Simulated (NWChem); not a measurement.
## Single-point calculation of GeSiH$_{4}$O (charge +1)

- system: GeSiH$_{4}$O, charge +1, multiplicity 2
- method: PBE/def2-SVP, UKS (NWChem 7.3.0)

The run did not end well. The geometry is that of the parent species in another charge or spin state. The geometry comes from this level: PBE0-D4/def2-TZVP.

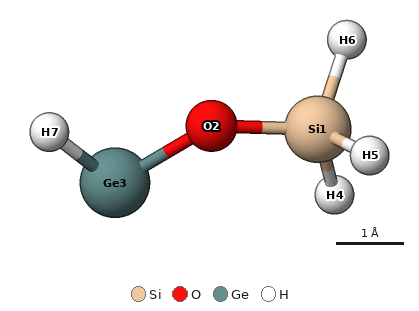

**Figure 1.** The input geometry (ball-and-stick view, seen at a tilt; atoms are numbered from 1 in the order of the input). Sticks mark near contacts. Bond lengths as drawn: Ge–H 1.60 Å, Ge–O 1.79 Å, H–Si 1.49 Å and O–Si 1.64 Å.

Input:
```python
from ase import Atoms
from ase.calculators.nwchem import NWChem

atoms = Atoms('SiOGeHHHH', positions=[
    [-0.741700, 0.650900, -0.296500],
    [0.533500, -0.139300, 0.373700],
    [1.261400, -1.756200, 0.134200],
    [-1.409200, -0.197600, -1.323800],
    [-0.260900, 1.901300, -0.937500],
    [-1.722500, 0.988100, 0.766400],
    [2.400800, -1.515100, 1.238000],
])

calc = NWChem(
    label='geh4osi',
    theory='dft',
    memory='2200 mb',
    basis='def2-SVP',
    basispar='spherical bse',
    charge=1,
    dft={'xc': 'xpbe96 cpbe96', 'mult': '2', 'grid': 'xfine', 'convergence': 'energy 1e-08', 'iterations': '100', 'mulliken': None},
    task='energy',
)
atoms.calc = calc

print("Total energy (eV):", round(atoms.get_potential_energy(), 6))
```

File geh4osi.nwi:
```
title "geh4osi"

permanent_dir geh4osi

scratch_dir geh4osi

start geh4osi

geometry units angstrom nocenter noautosym noautoz
  Si -7.4170000000000003e-01 6.5090000000000003e-01 -2.9649999999999999e-01
  O  5.3349999999999997e-01 -1.3930000000000001e-01 3.7369999999999998e-01
  Ge 1.2614000000000001e+00 -1.7562000000000000e+00 1.3420000000000001e-01
  H  -1.4092000000000000e+00 -1.9760000000000000e-01 -1.3238000000000001e+00
  H  -2.6090000000000002e-01 1.9013000000000000e+00 -9.3750000000000000e-01
  H  -1.7224999999999999e+00 9.8809999999999998e-01 7.6639999999999997e-01
  H  2.4007999999999998e+00 -1.5150999999999999e+00 1.2380000000000000e+00
end

charge 1

memory 2200 mb

basis spherical bse noprint
   * library def2-SVP
end

dft
  xc xpbe96 cpbe96
  mult 2
  grid xfine
  convergence energy 1e-08
  iterations 100
  mulliken
end

task dft energy
```

Hardware: 1 thread of Intel Xeon @ 2.50GHz (Skylake/Cascade Lake), 32 GiB of memory available, shared host.

Launched with:
```bash
export ASE_NWCHEM_COMMAND="nwchem PREFIX.nwi > PREFIX.nwo"
python run.py
```

What the run reported:

| quantity | value |
| --- | --- |
| outcome | stopped at the time limit |
| basis functions | 84 |
| wall time | 5 min |
| peak memory | 0.078 GiB |

What went wrong:

The run was cut off by its time limit, so the output is incomplete.
